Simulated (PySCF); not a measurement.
**C4H7FO3Si: density, localisation and related maps**

```xyz
16

C    -1.8312   -0.4458   -1.1471
C    -1.1122    0.5235   -0.2217
F    -2.0417    1.0769    0.6581
Si    0.2717   -0.2770    0.8602
C     0.9306    1.1354    2.0021
O     2.0270    1.6215    1.9231
C     1.6983   -0.8703   -0.2799
O     2.4225   -1.8073   -0.0756
O     1.8204   -0.0810   -1.3522
H    -2.2618   -1.2665   -0.5793
H    -2.6314    0.0645   -1.6799
H    -1.1257   -0.8465   -1.8689
H    -0.7313    1.3754   -0.8001
H    -0.2413   -1.3686    1.6875
H     0.2161    1.5153    2.7621
H     2.5824   -0.3407   -1.8999
```

Geometry: GFN2-xTB.

Level of theory: PBE0/pcSseg-1, SCF density, gas phase, non-relativistic (PySCF).

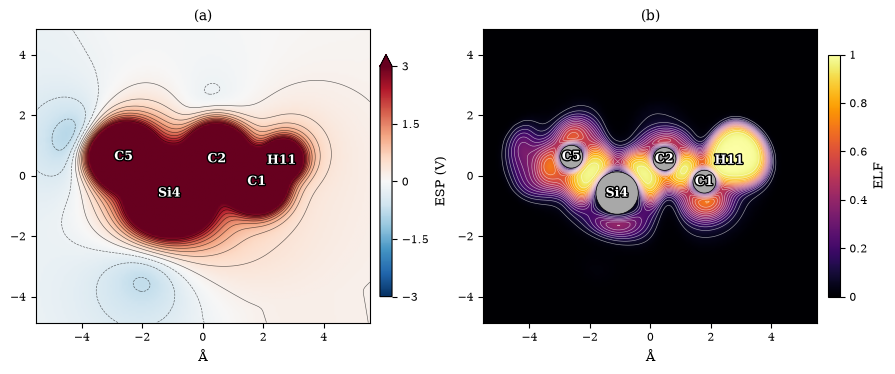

Figure 1. (a) electrostatic potential; (b) ELF on the plane of atoms C2, Si4 and C5. Grey discs cover the atomic cores in the ELF map.

What does the map show?

Answer.
- The plane passes through C, Si and H nuclei.
- C–C (1.52 Å): the ELF peaks at about 0.95 between the atoms; localised, covalent bonding.
- C–Si (1.93 Å): the ELF peaks at about 1 between the atoms, as expected for localised, covalent bonding.
- C–H (1.09 Å): the ELF climbs to about 1 towards the hydrogen, as it does in any bond to H (an ordinary covalent bond to hydrogen).
- In this plane, outside the dense part of the molecule, the potential is most negative (−0.8 V) near O6, which lies off the plane.

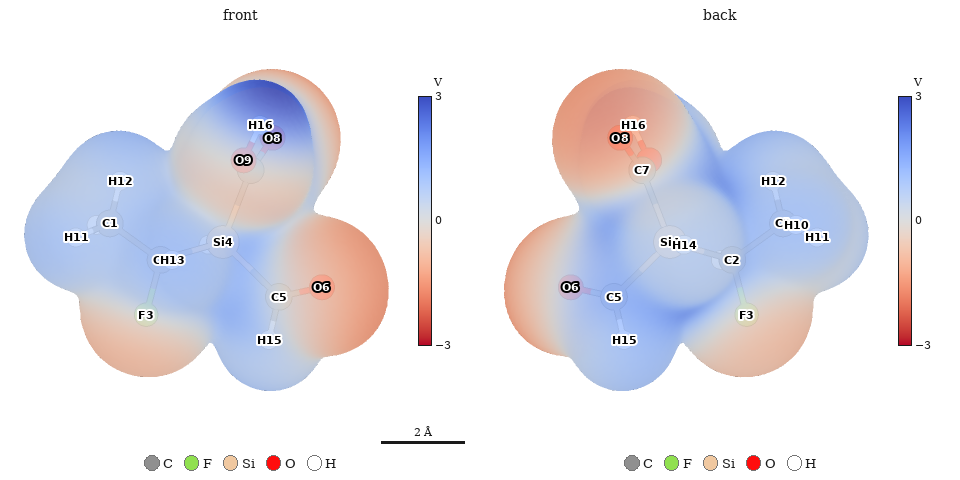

Figure 2. The molecular electrostatic potential painted on the density surface at 0.002 e/bohr³, seen from the front and from behind; red is negative and blue positive.

Which sites attract a positive test charge, and which a negative one?

Answer. A positive charge is drawn to the negative regions and a negative charge to the positive ones. The most negative region (about −1.4 V) lies over O6 and O8, the most positive (about +2.7 V) over H16.

How polar is the molecule by this calculation?

Answer. Its dipole moment is 2.74 D.

Cost: the PBE0/pcSseg-1 NMR shielding run behind this (16 atoms in its input) took 63 s of wall time on one thread of Arm Neoverse N1, with a peak memory of 0.86 GiB. The host was shared with other jobs, which can slow a run.
